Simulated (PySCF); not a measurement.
C2H7BN2O (SMILES CC(=O)NBN)

```xyz
13

C     2.1761    0.1073   -0.0521
C     0.7045    0.2279    0.2991
O     0.3424    0.8315    1.2902
N    -0.1549   -0.3740   -0.5662
B    -1.6049   -0.4115   -0.4831
N    -2.2465    0.2201    0.5587
H     2.7122   -0.2835    0.8097
H     2.5666    1.1021   -0.2575
H     2.3520   -0.5335   -0.9113
H     0.2807   -0.8446   -1.3446
H    -2.1838   -0.9882   -1.3223
H    -3.2403    0.2438    0.6984
H    -1.7084    0.7031    1.2633
```

Geometry: GFN2-xTB.

Computed with PySCF, PBE0/def2-SVPD, SCF density, gas phase.

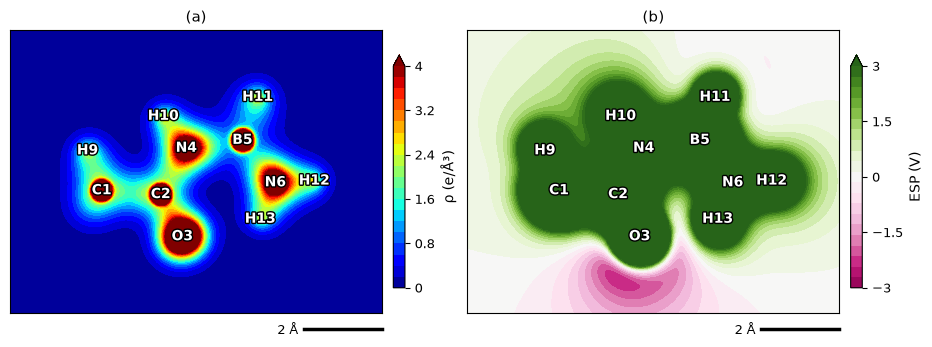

Figure 1. (a) electron density; (b) electrostatic potential on the plane of atoms B5, N4 and H10.

Interpret the plot.

The section cuts through C, O, N, B and H sites.
C–O (1.22 Å): the density is about 3.3 e/Å³ at the midpoint.
C–N (1.36 Å): the density is about 2.4 e/Å³ at the midpoint.
B–N (1.38 Å): ρ at the midpoint is about 2 e/Å³.
C–C (1.52 Å): ρ at the midpoint is about 1.7 e/Å³.
N–H (1.00 Å): ρ at the midpoint is about 2.9 e/Å³.
In this plane, outside the dense part of the molecule, the potential is most negative (−2.4 V) near O3.

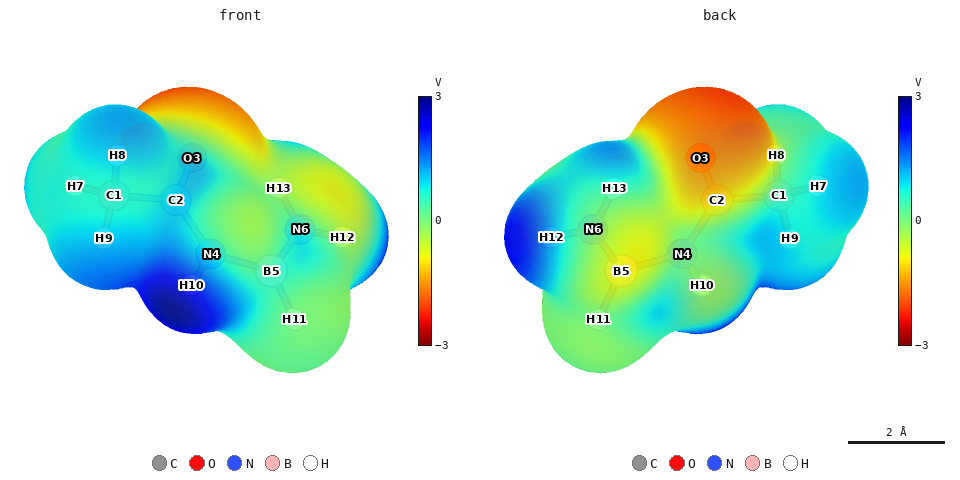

Figure 2. The molecular electrostatic potential painted on the density surface at 0.004 e/bohr³, seen from the front and from behind; the colour scale runs from red (negative) to blue (positive).

Which sites attract a positive test charge, and which a negative one?

A positive charge is drawn to the negative regions and a negative charge to the positive ones. The most negative region (about −2.1 V) lies over O3, the most positive (about +2.8 V) over H10. O3 is a likely acceptor of a hydrogen bond.

Cost: the TDDFT PBE0/def2-SVPD run behind this (13 atoms in its input) took 67 s of wall time on one thread (processor not recorded).
